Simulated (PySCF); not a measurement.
**CH8N2Si2: density, localisation and related maps**

```xyz
13

C     0.4305   -1.1285    0.6615
N    -0.0154   -0.1407   -0.1718
Si   -0.3046    1.5820    0.1819
Si   -0.2443   -0.9749   -1.7228
N     0.6840   -0.7661    1.9083
H    -1.3314    1.7385    1.2583
H     0.9503    2.2427    0.6577
H    -0.7782    2.2239   -1.0721
H     1.0398   -1.5200   -2.2410
H    -1.2693   -2.0488   -1.6149
H    -0.7415    0.0591   -2.6908
H     0.5753    0.1789    2.2913
H     1.0150   -1.4634    2.5616
```

Geometry: PBE0-D3(BJ)/def2-SVP.

Method: PBE0/pcSseg-2, SCF density, gas phase, non-relativistic in PySCF 2.14.0.

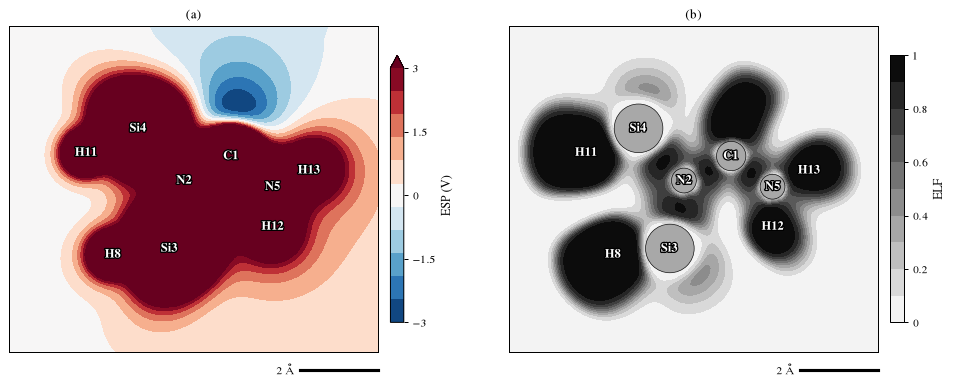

Figure 1. (a) molecular electrostatic potential; (b) electron localisation function on the plane of atoms C1, N5 and H12. Grey discs cover the atomic cores in the ELF map.

What does the map show?

Answer. The section cuts through C, N, Si and H sites.
C–N (1.32 Å): the ELF peaks at about 0.90 between the atoms; localised, covalent bonding.
Si–N (1.78 Å): the ELF peaks at about 0.90 between the atoms, as expected for a polar covalent bond.
N–H (1.01 Å): the ELF climbs to about 1 towards the hydrogen, as it does in any bond to H; an ordinary covalent bond to hydrogen.
C–N (1.37 Å): the ELF peaks at about 0.90 between the atoms, as expected for localised, covalent bonding.
Si–H (1.49 Å): the ELF climbs to about 1 towards the hydrogen.
The ELF also peaks beside C1, away from the bonds: lone-pair regions.
In this plane, outside the dense part of the molecule, the potential is most negative (−3.0 V) near C1.

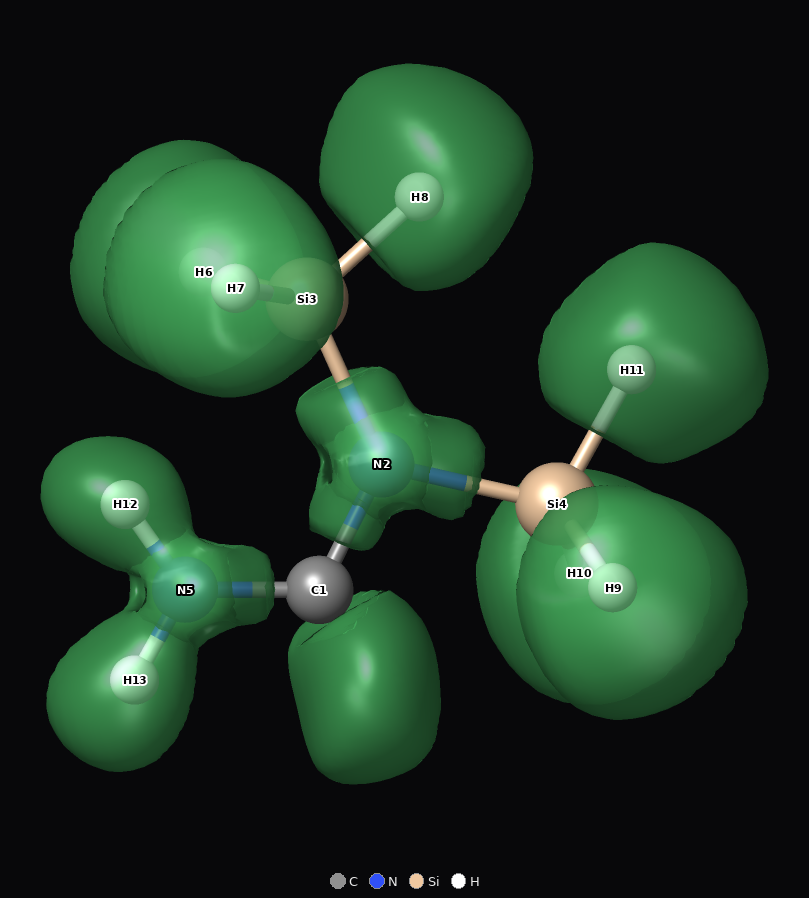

Figure 2. Isosurface of the ELF at 0.75 (green), seen at a tilt. Core shells and regions of very low density are left out.

Identify the bonds, lone pairs and shells in this picture.

Answer. The ELF exceeds this value in six regions around hydrogen nuclei, one region on N in which the atom's valence shell and bonds are merged, one lobe on C, pointing away from the bonds (lone pairs) and one joined region spread over several atoms (H, N), in which their bonds and any lone pairs are merged.

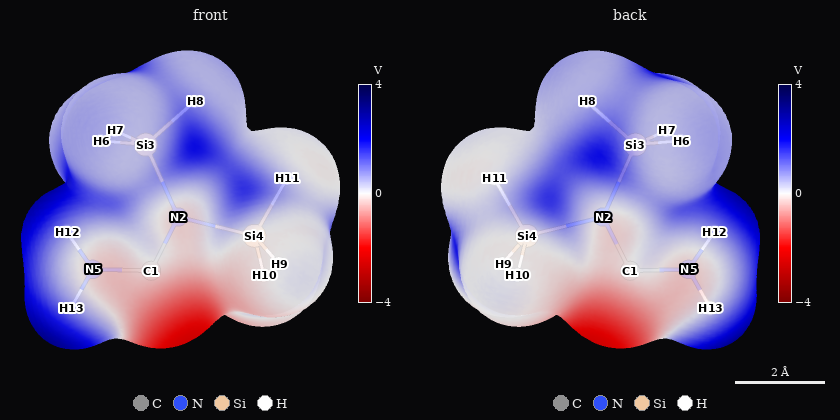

Figure 3. The electrostatic potential painted on the density surface at 0.004 e/bohr³, seen from the front and from behind; red is negative and blue positive.

Describe the electrostatic potential map.

Answer. The most negative region (about −2.3 V) lies over C1, the most positive (about +3.0 V) over H13.

The PBE0/pcSseg-2 NMR shielding run behind this (13 atoms in its input) took 48 s of wall time on one thread of Arm Neoverse V2, with a peak memory of 1.2 GiB. The host was shared with other jobs, which can slow a run.
